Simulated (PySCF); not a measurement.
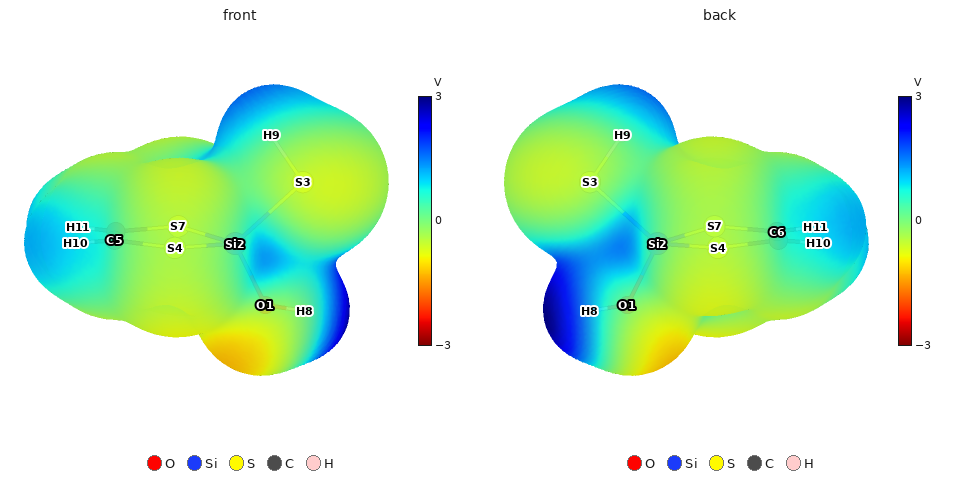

Figure 1: C2H4OS3Si (SMILES O[Si]1(S)SC=CS1). The electrostatic potential painted on the density surface at 0.002 e/bohr³, seen from the front and from behind; the colour scale runs from red (negative) to blue (positive).

Geometry: GFN2-xTB.

The calculation used PBE0/pcSseg-1, SCF density, gas phase, non-relativistic in PySCF.

```xyz
11

O    -1.9669   -0.8609   -0.9920
Si   -0.9180    0.2110   -0.4016
S    -1.8524    2.1403   -0.5838
S     0.9476   -0.0409   -1.4306
C     1.8313   -0.6232   -0.0437
C     1.3253   -0.7198    1.1815
S    -0.3071   -0.2780    1.6057
H    -2.9047   -0.7080   -1.0905
H    -0.9014    2.8659   -0.0187
H     2.8466   -0.9031   -0.2655
H     1.9051   -1.0806    2.0133
```

### Describe the electrostatic potential map.

The most negative region (about −1.2 V) lies over O1, the most positive (about +2.9 V) over H8. O1 is a likely acceptor of a hydrogen bond.

Run time: the PBE0/pcSseg-1 NMR shielding run behind this (11 atoms in its input) needed 51 s on one thread of Arm Neoverse N1, with a peak memory of 0.83 GiB. The host was shared with other jobs.
